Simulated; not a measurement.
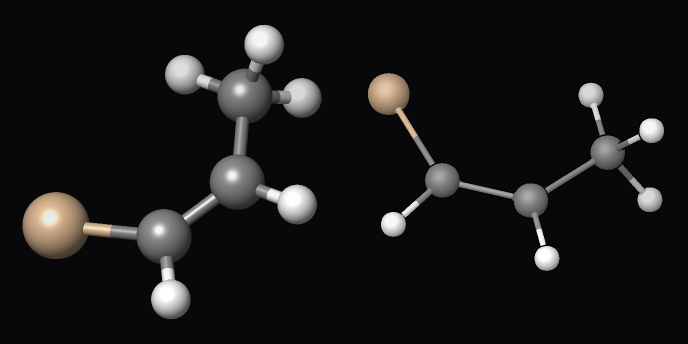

Simulated data, not a measurement (program: the program).

The same structure drawn twice, from different directions. Colours: carbon grey, silicon light orange, hydrogen white.

State: charge +1, singlet.

Identify the structure.

It has 9 atoms: 3 carbon, 5 hydrogen and 1 silicon (C3H5Si(+)). This geometry has Cs symmetry. Coordination: 2 C trigonal planar; 1 C tetrahedral.

Timing: the run behind this (9 atoms in its input) needed 31 s on 2 threads of Arm Neoverse V2. The host was shared with other jobs. The program was a development build.
